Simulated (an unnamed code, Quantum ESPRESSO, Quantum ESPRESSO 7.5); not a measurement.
# Thickness dependence of 2H-CrSe2

What does each added layer of 2H-CrSe2 bring in screening, and what does it do to the gap?

Calculated with Quantum ESPRESSO 7.5; plane-wave DFT, PBE, GBRV ultrasoft pseudopotentials (geometry by the unnamed code with PAW datasets; geometry under PBE and PBE-D3(BJ)).

## Step 1: Starting point

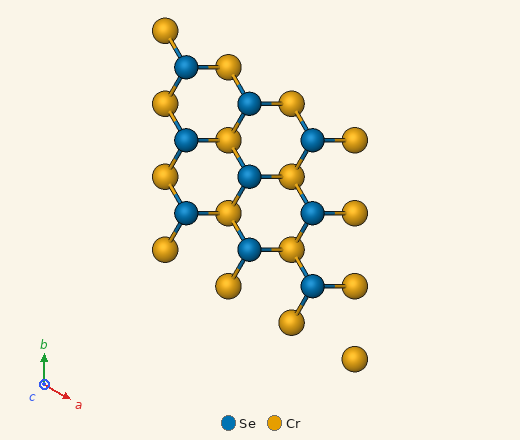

The starting structure, seen from above (selenium blue, chromium orange). 3×3×1 cells are drawn. Bonds to atoms that aren't drawn are left out. Some periodic images of atoms are drawn too.

The cell holds 3 atoms: 2 Se and 1 Cr. Its edges and angles: a = 3.210 Å, b = 3.210 Å, c = 20.269 Å, α = 90.0°, β = 90.0°, γ = 120.0°. It derives from CrSe2. Vacuum lies along c.

This sheet is a model structure: its symmetry is held, and its stability is not tested here.

This run has no spin polarisation, although Cr can carry a moment. A spin-polarised state was not tried and may lie lower.

## Step 2: Relaxation with the unnamed code, 1 layer

A relaxation in the unnamed code fixes the structure of this slab for the runs on it.

input.yaml

```yaml
crystal:
  lattice:
    - [3.21, 0.0, 0.0]
    - [-1.605, 2.7799415461, 0.0]
    - [0.0, 0.0, 20.2687251337]
  atoms:
    - { symbol: Se, position: [0.3333333333, 0.6666666667, 0.4193653002] }
    - { symbol: Cr, position: [0.0, 0.0, 0.5] }
    - { symbol: Se, position: [0.3333333333, 0.6666666667, 0.5806346998] }
kpoints:
  mp_grid: { grid: [12, 12, 1] }
hamiltonian:
  xc: pbe
scf:
  occupations: { method: fermi_dirac, width: 0.05 }
  convergence: { dr2_threshold: 1.0e-08 }
efield:
  axis: 3
  dipole_correction: true
  ramp_position: 0.97
  ramp_width: 0.04
relax:
  f_tol: 0.01
  cell: { fix: [c, alpha, beta] }
output:
  write_potential: true
  write_density: true
  volumetric_format: npy
```

Run with:

```
$ dft run input.yaml --threads 4 --pin off --max-ram 16384MiB --backend cpu --events-out ev --progress --plain --runs-dir out
```

Numbers of over 12 decimals in the logs are rounded to 6 here.

The log of the run:

```text
Warning: relax.cell: scf.convergence.dr2_threshold = 1e-8 eV is looser than the 3e-10 eV advised for a relaxation that steers and ends on the stress (1e-10 eV for each atom of the cell: 3). What an SCF threshold leaves in a stress goes as its square root, and in the free energy as the threshold itself, and one threshold admits the most on a small cell: [figures from the program's tests cut] Set scf.convergence.dr2_threshold to 3e-10 eV or tighter. The threshold is an SCF's pass mark: one that does not reach it within its budget of iterations ends unconverged, or closes short of it on a stop that the run arms, and scf.convergence.dr2_threshold's page says what that costs each kind of run
Engine: dft, aarch64-unknown-linux-gnu
Pseudopotentials: kind: paw
Pseudopotential: Se, paw, valence charge 16, recommended cutoff 420 eV (normal), Se.paw
Pseudopotential: Cr, paw, valence charge 14, recommended cutoff 420 eV (normal), Cr.paw
Functional definition: PBE
  parameter kappa = 0.804
  parameter beta = 0.066725
  exchange = pbe_x(kappa = kappa, mu = beta*pi^2/3)
  correlation = pbe_c(beta = beta)
Crystal: 3 atoms, lattice volume = 180.870 Å³
Basis set: ecut = 420 eV, 3583 PW (Γ), exchange–correlation on 48×48×288 points (8 copies of the dense FFT grid, shifted against one another)
Bands: 28, of which v1, the nominal top of the filled ones, is band 23 counted from 1 (22 counted from 0)
Symmetry: 6 space group operations
k-points: 19 of 144 (time reversal used)
Non-local potential: Se, projectors of the file, l = 0: 2, l = 1: 2, l = 2: 3, l = 3: 1
Non-local potential: Cr, projectors of the file, l = 0: 3, l = 1: 2, l = 2: 3, l = 3: 1
PAW form: soft (Blöchl's): semilocal exchange-correlation on the pseudo side does not see the compensation charge
PAW one-centre angular grid: Se, 590 points (default); XC on 64 Gauss nodes
PAW one-centre angular grid: Cr, 590 points (default); XC on 64 Gauss nodes
Initial density: superposition of atomic densities (neutral atoms: chi_scale 0, normalization atom), corrected by the library's trained network
Initial wavefunctions: pseudopotential atomic-orbital guess
Functional: x = pbe(κ = 0.804, μ = 0.219515), c = pbe(β = 0.066725)
SCF iter   1: F=—  HF=-14317.288570 eV  |F-HF|=—  |Δ(HF+E_count)|=         —  Δρ=3.37e-3  dr2=2.36e-2  ethr=1.77e-3  p=0.000 e·Å  D=1.10e-4 V/Å  ΔV_dip=-0.00 eV  dr2_dipole=2.16e-7  V_vac-E_F(+/−)=4.53/4.53 eV  ⟨swp⟩=8.4  Hψ=2543  notcnv=0
efield: sawtooth ramp at fractional position 0.9700 (set: `efield.ramp_position`, or a place that a band, a saddle search or an elastic batch's reference lends), width 0.0400; the density the first Hamiltonian is built on has a dipole p = 0.000 e·Å; the dipole correction subtracts the counter field D = 1.10e-4 V/Å, which shifts the + side's vacuum level by -0.00 eV against the − side's; the planar-averaged density in the ramp window peaks in size at 2.6e-5 e/Å³
preconditioner: auto → none  [insulator: Δε(μ)=0.798 eV  Ē_g=7.408 eV  σ=0.050 eV  W_gap=1.00  n_scr=14 (ndim 8)  ℏωp=11.7 eV  f_vac=0.666  D(μ)=0.00/eV (n_scr^D=0)  ε∞_Penn≈3.5]
SCF iter   2: F=—  HF=-14317.335290 eV  |F-HF|=—  |Δ(HF+E_count)|=   4.67e-2  Δρ=1.45e-2  dr2=6.78e-1  ethr=5.14e-5  p=-0.000 e·Å  D=-2.18e-4 V/Å  ΔV_dip=0.00 eV  dr2_dipole=6.63e-6  V_vac-E_F(+/−)=5.07/5.06 eV  ⟨swp⟩=2.9  Hψ=1139  notcnv=0  defer=2
SCF iter   3: F=—  HF=-14317.289638 eV  |F-HF|=—  |Δ(HF+E_count)|=   4.57e-2  Δρ=2.28e-3  dr2=1.10e-2  ethr=5.14e-5  p=0.000 e·Å  D=7.49e-5 V/Å  ΔV_dip=-0.00 eV  dr2_dipole=1.14e-7  V_vac-E_F(+/−)=4.66/4.66 eV  ⟨swp⟩=2.4  Hψ=892  notcnv=0  defer=2
SCF iter   4: F=—  HF=-14317.290014 eV  |F-HF|=—  |Δ(HF+E_count)|=   3.75e-4  Δρ=4.10e-4  dr2=4.17e-4  ethr=2.39e-5  p=0.000 e·Å  D=2.17e-5 V/Å  ΔV_dip=-0.00 eV  dr2_dipole=2.72e-8  V_vac-E_F(+/−)=4.72/4.72 eV  ⟨swp⟩=2.1  Hψ=796  notcnv=0  defer=2
SCF iter   5: F=—  HF=-14317.290100 eV  |F-HF|=—  |Δ(HF+E_count)|=   8.67e-5  Δρ=1.78e-4  dr2=5.27e-5  ethr=9.06e-7  p=-0.000 e·Å  D=-5.39e-5 V/Å  ΔV_dip=0.00 eV  dr2_dipole=2.38e-7  V_vac-E_F(+/−)=4.76/4.75 eV  ⟨swp⟩=2.9  Hψ=836  notcnv=0  defer=2
SCF iter   6: F=—  HF=-14317.290161 eV  |F-HF|=—  |Δ(HF+E_count)|=   6.08e-5  Δρ=6.88e-5  dr2=8.06e-5  ethr=1.14e-7  p=0.000 e·Å  D=4.90e-4 V/Å  ΔV_dip=-0.01 eV  dr2_dipole=2.27e-5  V_vac-E_F(+/−)=4.75/4.76 eV  ⟨swp⟩=2.2  Hψ=709  notcnv=0  defer=2
SCF iter   7: F=—  HF=-14317.290161 eV  |F-HF|=—  |Δ(HF+E_count)|=   5.05e-7  Δρ=4.56e-5  dr2=2.58e-5  ethr=1.14e-7  p=-0.000 e·Å  D=-2.72e-4 V/Å  ΔV_dip=0.01 eV  dr2_dipole=6.70e-6  V_vac-E_F(+/−)=4.76/4.76 eV  ⟨swp⟩=2.0  Hψ=612  notcnv=0  defer=2
SCF iter   8: F=—  HF=-14317.290149 eV  |F-HF|=—  |Δ(HF+E_count)|=   1.11e-5  Δρ=1.62e-5  dr2=2.21e-6  ethr=5.60e-8  p=-0.000 e·Å  D=-8.33e-5 V/Å  ΔV_dip=0.00 eV  dr2_dipole=5.34e-7  V_vac-E_F(+/−)=4.76/4.76 eV  ⟨swp⟩=1.5  Hψ=539  notcnv=0  defer=2
SCF iter   9: F=—  HF=-14317.290139 eV  |F-HF|=—  |Δ(HF+E_count)|=   1.02e-5  Δρ=2.50e-6  dr2=7.00e-8  ethr=4.81e-9  p=-0.000 e·Å  D=-6.58e-6 V/Å  ΔV_dip=0.00 eV  dr2_dipole=1.53e-8  V_vac-E_F(+/−)=4.76/4.76 eV  ⟨swp⟩=2.0  Hψ=662  notcnv=0  defer=2
SCF iter  10: F=-14317.290139 eV  HF=-14317.290139 eV  |F-HF|=1.54e-9  |Δ(HF+E_count)|=   7.41e-9  Δρ=6.37e-7  dr2=2.56e-9  ethr=2.17e-11  p=-0.000 e·Å  D=-4.94e-7 V/Å  ΔV_dip=0.00 eV  dr2_dipole=2.96e-10  V_vac-E_F(+/−)=4.76/4.76 eV  ⟨swp⟩=8.1  Hψ=3298  notcnv=0
SCF 1 converged in 10 iterations: F = -14317.290139 eV  dr2 = 2.56e-9
  greatest PAW one-centre occupation: 1.000 electrons in one spin orbital (limit 2), on the Cr atom at site 1 (counted from 0), in its partial waves of l = 0
relax step   1: F+E_penalty+E_count = -14317.29013922 eV  Δ(F+E_penalty+E_count) = +0.000e0 eV  max|allowed force component| = 8.844e-1 eV/Å  Δτ_max = 0.0000 Å  P = -1.327 GPa  Ω = 180.870 Å³  fix = [c, alpha, beta]  reactions: c -2.561 GPa  (10 SCF iters, accepted)
Crystal: 3 atoms, lattice volume = 185.700 Å³
Basis set: ecut = 420 eV, 3691 PW (Γ), exchange–correlation on 48×48×288 points (8 copies of the dense FFT grid, shifted against one another)
Initial density: handed on by an earlier stage of this run
Initial wavefunctions: those handed on with the density
iter 1 solved again at ethr=2.83e-4 eV; its pass at ethr=3.10e-3 eV (dr2=1.30e-1 eV) is discarded
SCF iter   1: F=—  HF=-14317.332836 eV  |F-HF|=—  |Δ(HF+E_count)|=         —  Δρ=7.64e-3  dr2=1.31e-1  ethr=2.83e-4  p=0.000 e·Å  D=1.56e-5 V/Å  ΔV_dip=-0.00 eV  dr2_dipole=6.59e-11  V_vac-E_F(+/−)=5.03/5.03 eV  ⟨swp⟩=1.9  Hψ=2945  notcnv=0
[...]
SCF iter   7: F=—  HF=-14317.348168 eV  |F-HF|=—  |Δ(HF+E_count)|=   7.88e-6  Δρ=4.11e-5  dr2=3.30e-5  ethr=3.65e-9  p=-0.000 e·Å  D=-3.42e-4 V/Å  ΔV_dip=0.01 eV  dr2_dipole=9.26e-6  V_vac-E_F(+/−)=4.89/4.88 eV  ⟨swp⟩=3.0  Hψ=769  notcnv=0  defer=3
SCF iter   8: F=—  HF=-14317.348165 eV  |F-HF|=—  |Δ(HF+E_count)|=   3.22e-6  Δρ=1.04e-5  dr2=9.78e-7  ethr=3.65e-9  p=0.000 e·Å  D=5.83e-5 V/Å  ΔV_dip=-0.00 eV  dr2_dipole=2.43e-7  V_vac-E_F(+/−)=4.88/4.88 eV  ⟨swp⟩=2.8  Hψ=698  notcnv=0  defer=3
SCF iter   9: F=—  HF=-14317.348165 eV  |F-HF|=—  |Δ(HF+E_count)|=   9.38e-8  Δρ=2.05e-6  dr2=1.03e-8  ethr=2.13e-9  p=0.000 e·Å  D=6.53e-6 V/Å  ΔV_dip=-0.00 eV  dr2_dipole=1.57e-9  V_vac-E_F(+/−)=4.88/4.88 eV  ⟨swp⟩=1.9  Hψ=567  notcnv=0  defer=3
SCF iter  10: F=-14317.348165 eV  HF=-14317.348165 eV  |F-HF|=1.27e-11  |Δ(HF+E_count)|=  2.76e-10  Δρ=3.58e-7  dr2=1.06e-10  ethr=2.17e-11  p=0.000 e·Å  D=2.07e-6 V/Å  ΔV_dip=-0.00 eV  dr2_dipole=1.49e-12  V_vac-E_F(+/−)=4.88/4.88 eV  ⟨swp⟩=9.1  Hψ=3177  notcnv=0
SCF 3 converged in 10 iterations: F = -14317.348165 eV  dr2 = 1.06e-10
relax step   3: F+E_penalty+E_count = -14317.34816509 eV  Δ(F+E_penalty+E_count) = -2.972e-2 eV  max|allowed force component| = 6.790e-2 eV/Å  Δτ_max = 0.0484 Å  P = -0.171 GPa  Ω = 181.464 Å³  energy of the carried Pulay correction = -2.718e-5 eV  fix = [c, alpha, beta]  reactions: c -0.189 GPa  (10 SCF iters, accepted)
[...]
relax step   4: F+E_penalty+E_count = -14317.34868703 eV  Δ(F+E_penalty+E_count) = -5.219e-4 eV  max|allowed force component| = 1.140e-2 eV/Å  Δτ_max = 0.0025 Å  P = -0.032 GPa  Ω = 180.967 Å³  energy of the carried Pulay correction = -4.430e-6 eV  fix = [c, alpha, beta]  reactions: c -0.032 GPa  (9 SCF iters, accepted)
[...]
relax step   5: F+E_penalty+E_count = -14317.34871034 eV  Δ(F+E_penalty+E_count) = -2.332e-5 eV  max|allowed force component| = 1.080e-4 eV/Å  Δτ_max = 0.0004 Å  P = -0.000 GPa  Ω = 180.838 Å³  energy of the carried Pulay correction = +1.484e-6 eV  fix = [c, alpha, beta]  reactions: c -0.001 GPa  (8 SCF iters, accepted)
Initial wavefunctions: pseudopotential atomic-orbital guess (no wavefunctions were taken with the density)
iter 1 solved again at ethr=1.30e-6 eV; its pass at ethr=3.10e-3 eV (dr2=5.98e-4 eV) is discarded
SCF iter   1: F=—  HF=-14317.348720 eV  |F-HF|=—  |Δ(HF+E_count)|=         —  Δρ=2.03e-6  dr2=1.12e-8  ethr=1.30e-6  p=0.000 e·Å  D=3.88e-6 V/Å  ΔV_dip=-0.00 eV  dr2_dipole=2.04e-10  V_vac-E_F(+/−)=4.88/4.88 eV  ⟨swp⟩=3.3  Hψ=3868  notcnv=0
efield: sawtooth ramp at fractional position 0.9700 (set: `efield.ramp_position`, or a place that a band, a saddle search or an elastic batch's reference lends), width 0.0400; the density the first Hamiltonian is built on has a dipole p = 0.000 e·Å; the dipole correction subtracts the counter field D = 3.88e-6 V/Å, which shifts the + side's vacuum level by -0.00 eV against the − side's; the planar-averaged density in the ramp window peaks in size at 6.9e-6 e/Å³
eigensolver tolerance schedule: the retry pair's looser diagonalisation over-reported the residual by 53374.75 of it (diagonalisation noise at an unbounded share of the residual, at the tolerance the schedule requests for it); recorded, not acted on — ethr = c·dr2/N_el stays at c = 1.0e-1
SCF iter   2: F=—  HF=-14317.348710 eV  |F-HF|=—  |Δ(HF+E_count)|=   9.57e-6  Δρ=7.44e-6  dr2=2.26e-7  ethr=2.43e-11  p=-0.000 e·Å  D=-6.21e-6 V/Å  ΔV_dip=0.00 eV  dr2_dipole=5.99e-9  V_vac-E_F(+/−)=4.88/4.88 eV  ⟨swp⟩=4.5  Hψ=1591  notcnv=0
SCF iter   3: F=—  HF=-14317.348710 eV  |F-HF|=—  |Δ(HF+E_count)|=   1.73e-8  Δρ=2.62e-6  dr2=1.39e-8  ethr=2.43e-11  p=0.000 e·Å  D=4.33e-6 V/Å  ΔV_dip=-0.00 eV  dr2_dipole=2.47e-10  V_vac-E_F(+/−)=4.88/4.88 eV  ⟨swp⟩=2.0  Hψ=756  notcnv=0
SCF iter   4: F=-14317.348710 eV  HF=-14317.348710 eV  |F-HF|=1.37e-9  |Δ(HF+E_count)|=   1.62e-9  Δρ=7.58e-7  dr2=1.70e-9  ethr=2.17e-11  p=0.000 e·Å  D=2.33e-6 V/Å  ΔV_dip=-0.00 eV  dr2_dipole=1.04e-12  V_vac-E_F(+/−)=4.88/4.88 eV  ⟨swp⟩=8.9  Hψ=3334  notcnv=0
SCF 6 converged in 4 iterations: F = -14317.348710 eV  dr2 = 1.70e-9
relax step   6: F+E_penalty+E_count = -14317.34871034 eV  Δ(F+E_penalty+E_count) = +5.093e-11 eV  max|allowed force component| = 1.181e-4 eV/Å  Δτ_max = 0.0000 Å  P = +0.000 GPa  Ω = 180.838 Å³  fix = [c, alpha, beta]  reactions: c +0.000 GPa  stress off target by 4.57e-4 GPa on what of the cell is left free  SCF on the basis re-selected at this cell (its energy is not comparable with the rows above)  (4 SCF iters)
basis re-selected at this cell: Δ(F+E_penalty+E_count) = +5.093e-11 eV, ΔP = +0.001 GPa vs the last step (what re-selecting the basis moved, of the pressure what is left beyond the Pulay correction that the steps carried, after the strain that the cell walked since its last selection, with what the two solves' SCF thresholds leave and, on support functions, any second-order correction that the steps lacked; it is no  [...]
SCF converged after 4 iterations
Free energy (F): -14317.348710 eV
Harris-Foulkes:  -14317.348710 eV  (|F-HF|=1.37e-9)
Internal energy: -14317.348685 eV  (E = F + TS)
E sigma→0 (E₀):  -14317.348698 eV
Entropy (-TS):   -0.000025 eV (-0.008 meV/atom)
Fermi energy:    0.277978 eV
Dipole field:    D = 0.000004 V/Å  (p = 0.000004 e·Å, saw-weighted, corrected)
Work function:   Φ+ = 4.8789 eV   Φ− = 4.8790 eV
Levels:          The Fermi level and band energies are counted from a zero that moves with the ramp; work functions are not
--- Per-component energies (eV) ---
  E_band       = -1442.943973
  E_kinetic    = 581.387341
  E_local      = -47955.038603  (includes V_loc(G=0)·N_el)
  E_nonlocal   = -1111.686739
  E_hartree    = 23610.191112
  E_xc         = -348.688893
  E_vxc        = -375.340533  (∫ρ·V_xc dr)
  E_paw        = -5018.206398  (= ΣΔE_a)
  E_vpaw       = 197.356022  (= ΣTr[D̂ρ^β])
  E_aug_tail   = -0.000795  (compensation charges beyond the density's cutoff)
  E_efield     = 0.000000  (sawtooth field / dipole correction)
  E_vefield    = -0.000035  (∫n·V_field dr)
  E_ewald      = 15924.694290
  E_smearing   = -0.000025  (= −TS)
  E_closure    = 0.000000  (closes the sum)
  Σ components = -14317.348710   (vs F -14317.348710, Δ=0.00e0)
--- Forces (eV/Å), atoms counted from 1 ---
  atom   1  Se     0.00000000    -0.00000000     0.00011800
  atom   2  Cr     0.00000000     0.00000000    -0.00005633
  atom   3  Se     0.00000000    -0.00000000    -0.00006205
  max |Σ_I F_I| component: 3.80e-7 eV/Å
--- Stress (GPa, compression-positive) ---
        0.000457      -0.000000      -0.000000
        0.000000       0.000457       0.000000
        0.000000       0.000000       0.000010
  P = ⅓ Tr σ = 0.0003 GPa (0.003 kbar)
--- Band table (eV; the first three rows and the last of 19) ---
  k-point 0: bands = [... 19 lower, -1.7406, -0.9784, -0.9784, -0.2825, 2.7205, 2.7205, 2.8518, 2.8518, ... 1 higher]
  k-point 1: bands = [... 19 lower, -1.6857, -1.0972, -0.9767, -0.3023, 2.3058, 2.3677, 2.6669, 2.7649, ... 1 higher]
  k-point 2: bands = [... 19 lower, -1.5314, -1.3940, -1.1324, -0.4075, 1.6183, 1.7396, 2.2221, 2.8605, ... 1 higher]
  k-point 18: bands = [... 19 lower, -3.5083, -3.4318, -1.7326, -0.1025, 0.6565, 1.6283, 1.7278, 3.1117, ... 1 higher]
--- Relaxed structure (5 steps of the walk, 5 accepted, 1 SCFs on fresh bases) ---
  F+E_penalty+E_count = -14317.34871034 eV   max|allowed force component| = 1.181e-4 eV/Å   (the final SCF, on the basis selected at the relaxed cell)
  cell:  # Å, volume = 180.8379 Å³
    - [3.209713, 0, 0]
    - [-1.604856, 2.779693, 0]
    - [0, 0, 20.2687251337]
  atoms:
    - { symbol: Se, position: [0.333333, 0.666667, 0.422521] }
    - { symbol: Cr, position: [0, -2.8783559898885975e-17, 0.500000] }
    - { symbol: Se, position: [0.333333, 0.666667, 0.577479] }
```

It took 14 s on 4 threads of Arm Neoverse V1, shared host; peak memory 0.51 GiB; 54 s of CPU time.

Relaxation path:

```csv
step,energy less that of the first step (eV),largest force component (eV/Å),pressure (GPa),volume (Å³)
1,0.0000,0.8844,-1.33,180.87
2,-0.0283,0.5361,0.21,185.70
3,-0.0580,0.0679,-0.17,181.46
4,-0.0585,0.0114,-0.03,180.97
5,-0.0586,0.0001,0.00,180.84
6*,-0.0586,0.0001,0.00,180.84
```

Relaxation steps marked * repeat the geometry before them on a plane-wave basis chosen anew for their cell, so energy and pressure can jump there.

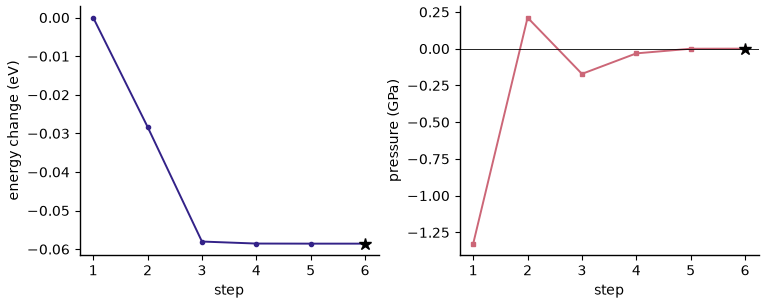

Energy and pressure along the relaxation. Stars mark steps on a basis chosen anew.

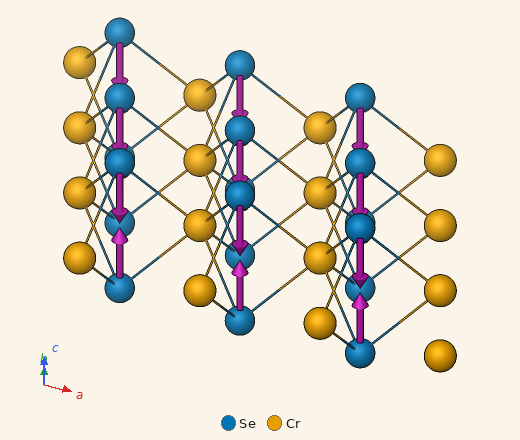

Displacements in the relaxation, exaggerated, measured against the changing cell; the longest in the cell stands for 0.06 Å. Bonds to atoms that aren't drawn are left out. 3×3×1 cells are drawn. Some periodic images of atoms are drawn too.

```csv
cell as run,before,after,change
a (Å),3.210,3.210,-0.0 %
b (Å),3.210,3.210,-0.0 %
```

The atoms that moved most (Å, along periodic axes as changes of fractional coordinates times the final cell, across vacuum about the mean position):

```csv
atom,dx,dy,dz,length
Se3,0.000,0.000,-0.064,0.064
Se1,0.000,0.000,0.064,0.064
```

The relaxed structure:

```cif
data_structure
_symmetry_space_group_name_H-M 'P 1'
_symmetry_Int_Tables_number 1
_cell_length_a 3.2097
_cell_length_b 3.2097
_cell_length_c 20.2687
_cell_angle_alpha 90.000
_cell_angle_beta 90.000
_cell_angle_gamma 120.000
_cell_volume 180.84
loop_
_atom_site_label
_atom_site_type_symbol
_atom_site_fract_x
_atom_site_fract_y
_atom_site_fract_z
_atom_site_occupancy
Se1 Se 0.33333 0.66667 0.42252 1
Cr2 Cr 0.00000 0.00000 0.50000 1
Se3 Se 0.33333 0.66667 0.57748 1
```

This step gave:

* free energy: -14317.3487 eV
* Fermi energy: 0.2780 eV
* gap by band count: 0.7590 eV
* symmetry operations: 6
* dipole along the normal: 3.77e-6 e·Å
* vacuum level at the upper face over a Fermi level inside the gap: 4.879 eV
* vacuum level at the lower face over a Fermi level inside the gap: 4.879 eV

(Continued in part 2 of 9.)

[Logs are printed without paths, hosts, clocks, repeated set-up lines and the standing remarks that a program may print on its own settings, such as how far it seeks lower states.]

[Hosts, paths, dates, database ids (printed as entryN), source tags and the programs' standing remarks are cut or masked in the printed files.]

[Maps of the electrostatic potential energy from the unnamed code leave out the sawtooth potential of an applied field or a dipole correction, so their vacuum need not be flat; planar profiles and work functions include it.]
